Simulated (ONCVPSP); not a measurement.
**Pseudopotential generation, with input and output: N**

Nitrogen (N, Z = 7), core [He], reference valence 2s1 2p4, valence charge 5. Computed at this level: ONCV potential, PBE, scalar-relativistic, made with ONCVPSP 4.0.1.

**Input file**
```
# ATOM AND REFERENCE CONFIGURATION
# atsym  z   nc   nv     iexc    psfile
  N 7.00    1    2        4      upf
#
#   n    l    f
    1    0    2.00
    2    0    1.00
    2    1    4.00
#
# PSEUDOPOTENTIAL AND OPTIMIZATION
# lmax
    2
#
#   l,   rc,      ep,       ncon, nbas, qcut
    0    1.00    0.00    3    7    7.50
    1    2.45    0.00    4    8    6.20
    2    2.65    0.03    4    7    3.60
#
# LOCAL POTENTIAL
# lloc, lpopt,  rc(5),   dvloc0
    4    5    0.90    0.00
#
# VANDERBILT-KLEINMAN-BYLANDER PROJECTORs
# l, nproj, debl
    0    3    2.00
    1    1    2.70
    2    1    2.60
#
# MODEL CORE CHARGE
# icmod, fcfact, rcfact
    1    0.30    0.00
#
# LOG DERIVATIVE ANALYSIS
# epsh1, epsh2, depsh
   -2.00    5.00    0.02
#
# OUTPUT GRID
# rlmax, drl
    6.00    0.01
#
# TEST CONFIGURATIONS
# ncnf
    4
# nvcnf
#   n    l    f
    2
    2    0    2.00
    2    1    3.00
#
    2
    2    0    2.00
    2    1    2.00
#
    2
    2    0    2.00
    2    1    1.00
#
    2
    2    0    2.00
    2    1    2.50
#
```

Run as:
```bash
oncvpsp.x < N.dat > N.out
```

**The program's output (extracts)**
```
ONCVPSP  (Optimized Norm-Conservinng Vanderbilt PSeudopotential)
scalar-relativistic version 4.0.1

#   n    l    f        energy (Ha)
    1    0    2.00    -1.4168682E+01
    2    0    1.00    -6.9934346E-01
    2    1    4.00    -2.7594888E-01

Reference configufation results
  iterations    24
  all-electron total energy (Ha)   -5.40301448D+01

Begin loop to  construct optimized pseudo wave functions
and semi-local pseudopoentials for all angular momenta

   Wellstate for l =  0  n =  3
     eigenvalue =   1.3007
     asymptotic potential =   1.8007
     half-point radius =  2.3215

   Wellstate for l =  0  n =  4
     eigenvalue =   3.3007
     asymptotic potential =   3.8007
     half-point radius =  2.6019

Calculating optimized projector #   1

 for l=   0

    Fraction of norm inside rc  0.333462
    Optimizing pswf for qcut=   7.52 a_B^-1,  ecut=  28.26 Ha
    Residual kinetic energy error=  3.11D-04 Ha

    Energy error per electron        Cutoff
         Ha          eV             Ha
         0.01000     0.27211       16.30
         0.00100     0.02721       24.28
         0.00010     0.00272       66.90
         0.00001     0.00027      161.61

Calculating optimized projector #   2

 for l=   0

    Fraction of norm inside rc  0.128910
    Optimizing pswf for qcut=   7.52 a_B^-1,  ecut=  28.26 Ha
    Residual kinetic energy error=  3.30D-04 Ha

    Energy error per electron        Cutoff
         Ha          eV             Ha
         0.01000     0.27211       16.16
         0.00100     0.02721       24.76
         0.00010     0.00272       43.10
         0.00001     0.00027      139.67

Calculating optimized projector #   3

 for l=   0

    Fraction of norm inside rc  0.072034
    Optimizing pswf for qcut=   7.52 a_B^-1,  ecut=  28.26 Ha
    Residual kinetic energy error=  5.70D-04 Ha

    Energy error per electron        Cutoff
         Ha          eV             Ha
         0.01000     0.27211       17.51
         0.00100     0.02721       26.25
         0.00010     0.00272       53.18
         0.00001     0.00027      151.26

Calculating optimized projector #   1

 for l=   1

    Fraction of norm inside rc  0.884362
    Optimizing pswf for qcut=   6.20 a_B^-1,  ecut=  19.21 Ha
    Residual kinetic energy error=  1.23D-07 Ha

    Energy error per electron        Cutoff
         Ha          eV             Ha
         0.01000     0.27211        9.52
         0.00100     0.02721       12.39
         0.00010     0.00272       14.61
         0.00001     0.00027       16.27

   Wellstate for l =  2  n =  3
     eigenvalue =   0.0300
     asymptotic potential =   0.5300
     half-point radius = 58.1537

Calculating optimized projector #   1

 for l=   2

    Fraction of norm inside rc  0.000116
    Optimizing pswf for qcut=   3.61 a_B^-1,  ecut=   6.51 Ha
    Residual kinetic energy error=  1.43D-07 Ha

    Energy error per electron        Cutoff
         Ha          eV             Ha
         0.01000     0.27211        0.00
         0.00100     0.02721        0.06
         0.00010     0.00272        0.24
         0.00001     0.00027        0.89

Construct Vanderbilt / Kleinmman-Bylander projectors

B matrix Hermiticity error, ll=   0
   1   2    1.1602E-04
   1   3   -2.1517E-04
   2   3    8.3949E-05

  Orthonormal projector coefficients  5.1253E+01  8.9546E+00  1.3280E+00

Model core correction analysis
  based on d2Exc/dn_idn_j

d2excae - all-electron derivatives

   -5.322624D-02   -4.458465D-02
   -4.457490D-02   -4.085872D-02

d2excps - pseudofunction derivatives with no core correction

   -5.229616D-02   -4.526318D-02
   -4.525236D-02   -4.088680D-02

rms 2nd derivative error    6.680576E-04

Polynomial model core charge

d2excps - pseudofunction derivatives with core correction

   -5.066666D-02   -4.489272D-02
   -4.488063D-02   -4.095707D-02

rms 2nd derivative error    1.298989E-03

Pseudoatom total energy   -8.935030

Diagnostic tests using Vanderbilt-Kleinman-Bylander pseudopotentials
  1 or more projectors used as specified by nproj input data

   l    rcore       rmatch      e in        delta e   norm test  slope test

   0   1.0028271   1.0332751  -0.6993435   0.0000448   1.0000505   1.0020631
   0   1.0028271   1.0332751   1.3006565   0.0001577   1.0001905   1.0001905
   0   1.0028271   1.0332751   3.3006565   0.0000459   1.0002961   1.0002961

   1   2.4599325   2.5346213  -0.2759489  -0.0000003   0.9999987   1.0000010

   2   2.6588690   2.7395980   0.0300000   0.0000007   1.0000002   1.0000002

 Testing for bound ghosts
   n   l    E NL Schr. Eq   E Basis Diag.   E Cutoff

   1   0       -0.699299       -0.661216    259.12

   2   1       -0.275949       -0.275839     36.82

 Testing for highly-localized positive-energy ghosts
       l    <radius>/rc     E Basis Diag.   E Cutoff

       0        0.762636      180.908990    259.12  WARNING - GHOST(+)

       2        0.496414        1.206412     25.49  WARNING - GHOST(+)

Test configuration 0

   n   l     f        eae           eps        diff
   1   0  2.0000  -14.16868230
   2   0  1.0000   -0.69934346   -0.69929871    4.48D-05
   2   1  4.0000   -0.27594888   -0.27594915   -2.73D-07

    Total energies and differences
      AE_ref= -5.40301448D+01  AE_tst= -5.40301448D+01  dif=  0.00D+00
      PS_ref= -8.93503045D+00  PS_tst= -8.93503045D+00  dif= -4.09D-14
      PSP excitation error=  4.09D-14

Test configuration 1

   n   l     f        eae           eps        diff
   1   0  2.0000  -14.13822183
   2   0  2.0000   -0.68290674   -0.67602589    6.88D-03
   2   1  3.0000   -0.26054783   -0.25603482    4.51D-03

    Total energies and differences
      AE_ref= -5.40301448D+01  AE_tst= -5.44530351D+01  dif= -4.23D-01
      PS_ref= -8.93503045D+00  PS_tst= -9.35672920D+00  dif= -4.22D-01
      PSP excitation error= -1.19D-03

Test configuration 2

   n   l     f        eae           eps        diff
   1   0  2.0000  -14.76144207
   2   0  2.0000   -1.19296401   -1.17901439    1.39D-02
   2   1  2.0000   -0.76027961   -0.73935016    2.09D-02

    Total energies and differences
      AE_ref= -5.40301448D+01  AE_tst= -5.39535657D+01  dif=  7.66D-02
      PS_ref= -8.93503045D+00  PS_tst= -8.86827988D+00  dif=  6.68D-02
      PSP excitation error=  9.83D-03

Test configuration 3

   n   l     f        eae           eps        diff
   1   0  2.0000  -15.57681778
   2   0  2.0000   -1.80659260   -1.76989217    3.67D-02
   2   1  1.0000   -1.37852229   -1.31269713    6.58D-02

    Total energies and differences
      AE_ref= -5.40301448D+01  AE_tst= -5.28932188D+01  dif=  1.14D+00
      PS_ref= -8.93503045D+00  PS_tst= -7.84825523D+00  dif=  1.09D+00
      PSP excitation error=  5.02D-02

Test configuration 4

   n   l     f        eae           eps        diff
   1   0  2.0000  -14.42426517
   2   0  2.0000   -0.92317286   -0.91400480    9.17D-03
   2   1  2.5000   -0.49404580   -0.48385076    1.02D-02

    Total energies and differences
      AE_ref= -5.40301448D+01  AE_tst= -5.42658563D+01  dif= -2.36D-01
      PS_ref= -8.93503045D+00  PS_tst= -9.17305527D+00  dif= -2.38D-01
      PSP excitation error=  2.31D-03
```

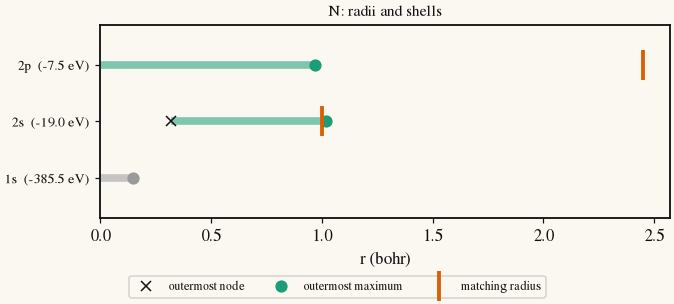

*Outer shells of the all-electron reference atom: each bar runs from the outermost node (or the nucleus) to the outermost maximum of u(r); the tick is the radius chosen for the pseudo-wave. Shells without a tick have no pseudo-wave of their own. Levels, nodes and maxima are from ld1.x, scalar-relativistic.*

- Radii against the shells: 2s: 1.00 bohr, between node and maximum; 2p: 2.45 bohr, outside the maximum.

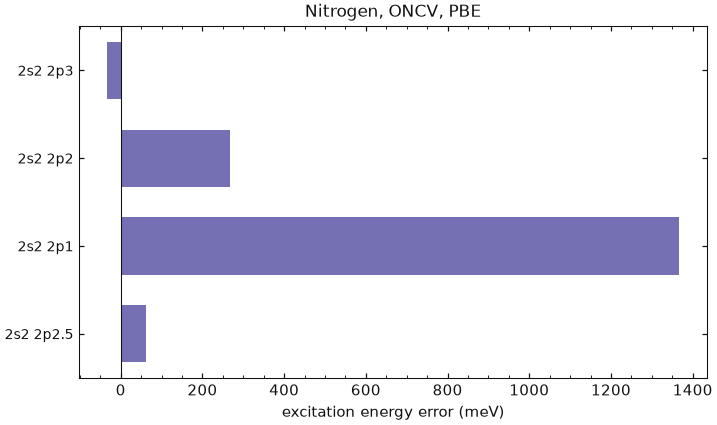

*Errors, all-electron minus pseudo, of the energies of valence configurations relative to the unpolarised reference 2s1 2p4.*

- Worst configuration: 2s2 2p1 (charge +2): the error is +1366 meV on an all-electron energy of +30.94 eV relative to the reference, or 4.4 %.
- Errors in meV: 2s2 2p3: -32; 2s2 2p2: +267; 2s2 2p1: +1366; 2s2 2p2.5: +63.
- Configurations within 10 meV and within 50 meV: 0 and 1 of 4.

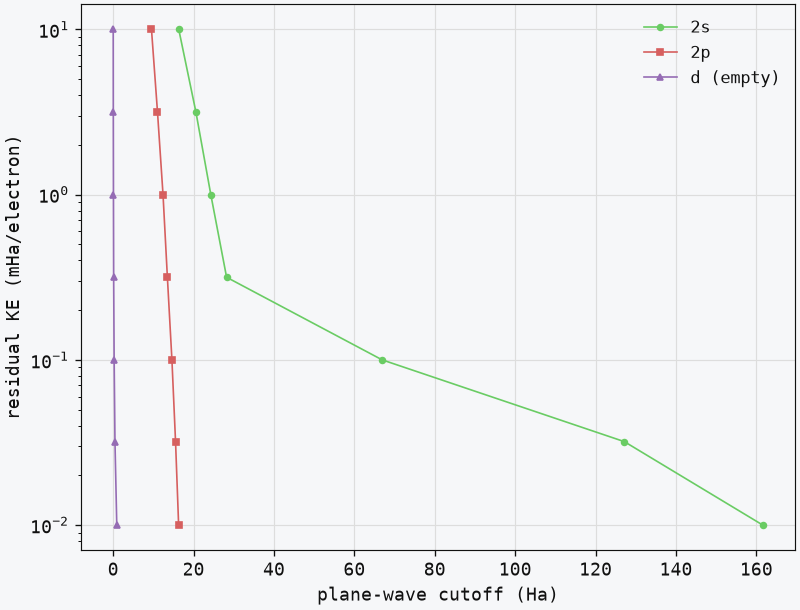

*Residual kinetic energy of the pseudo-waves (the first of each channel, and further valence shells) beyond the plane-wave cutoff, as the generator prints it.*

- Cutoffs for the occupied states: 24 Ha for 1 mHa and 67 Ha for 0.1 mHa per electron. The first is set by 2s.
- Cutoffs for 1 mHa per electron: 2s: 24 Ha; 2p: 12 Ha; d (empty): 0.1 Ha.
- Hardest wave at 1 mHa per electron: 2s, with rc = 1.00 bohr and qcut = 7.5 1/bohr. The optimisation minimises, but can't always remove, the kinetic energy above qcut²/2 = 28.1 Ha, and a larger rc would as a rule soften the wave at some cost in transferability.

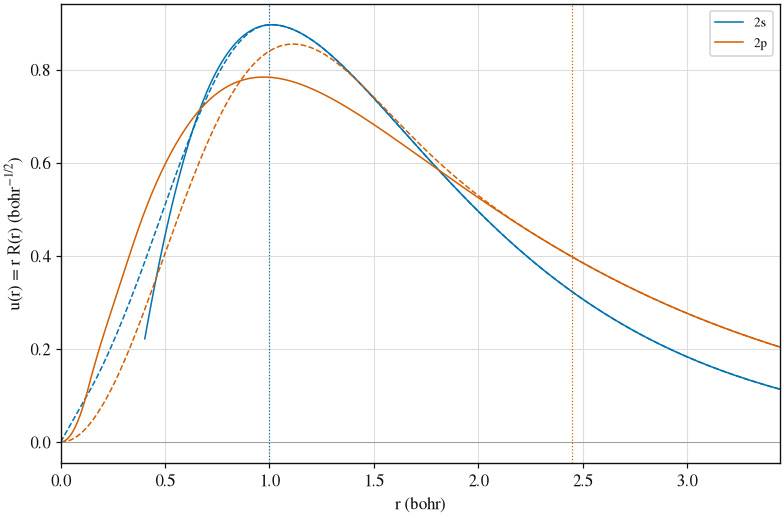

*Pseudo-waves (dashed) against the all-electron radial functions (solid). Dotted lines mark the matching radii. The innermost oscillations of some all-electron curves aren't drawn.*

Pseudo-waves: 2s has no node; 2p has no node.

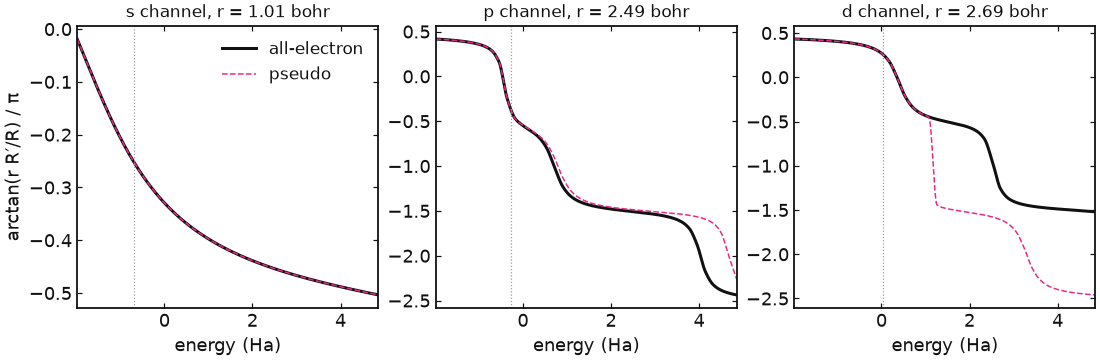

*Unwrapped phase arctan(r R′/R) in units of π against energy, all-electron (solid) and pseudo (dashed); the pseudo phase is matched to the all-electron one at the reference energy. Here R(r) is the radial function. A near-vertical step is a level narrower than the spacing of the points behind the curves. The dotted line marks the reference energy of the channel. Not drawn: f: not judged.*

- Ghost states: Going away from the reference energies, the phases part by more than π/2 in: p at about 4.1 Ha (above its reference energy, pseudo phase higher); d at about 1.2 Ha (above its reference energy, pseudo phase lower, at the flagged ghost). Such a step is either a state that only one of the two atoms has or an ordinary level shifted in energy. The separate test gives: no bound ghost flagged; GHOST(+) flagged for d at 32.8 eV (flags above 300 eV left out).
- Range over which the phases agree within 0.05 rad: s: over the whole range drawn; p: up to about 0.3 Ha; d: up to about 1.1 Ha.

**Key numbers**

- outcome: generated
- cutoffs needed: 24 Ha and 67 Ha (the cutoffs at which the residual kinetic energy of the hardest occupied pseudo-wave falls to 1 and 0.1 mHa per electron)
- ghost test: no bound ghost flagged; GHOST(+) flagged for d at 32.8 eV (flags above 300 eV left out)
- largest excitation error: +1366 meV (all-electron minus pseudo) for 2s2 2p1, out of 4 test configurations
- rms error of d²Exc/dni dnj: 0.67 mHa without and 1.30 mHa with the model core
- range over which the phases arctan(r R′/R) at the test radius agree within 0.05 rad (a looser test near the poles than one of phase shifts): s: over the whole range computed; p: up to about 0.3 Ha; d: up to about 1.1 Ha; f: not judged, local potential alone
- hardware: 1 CPU thread, shared host
- wall time: 3.1 s

**Remarks**

An excitation error of 1366 meV in its own tests makes this a poorly transferable potential. The scattering phases part by more than π/2 and stay apart in d from about 1.2 Ha: a level there is either far displaced or one that only the pseudo-atom has.
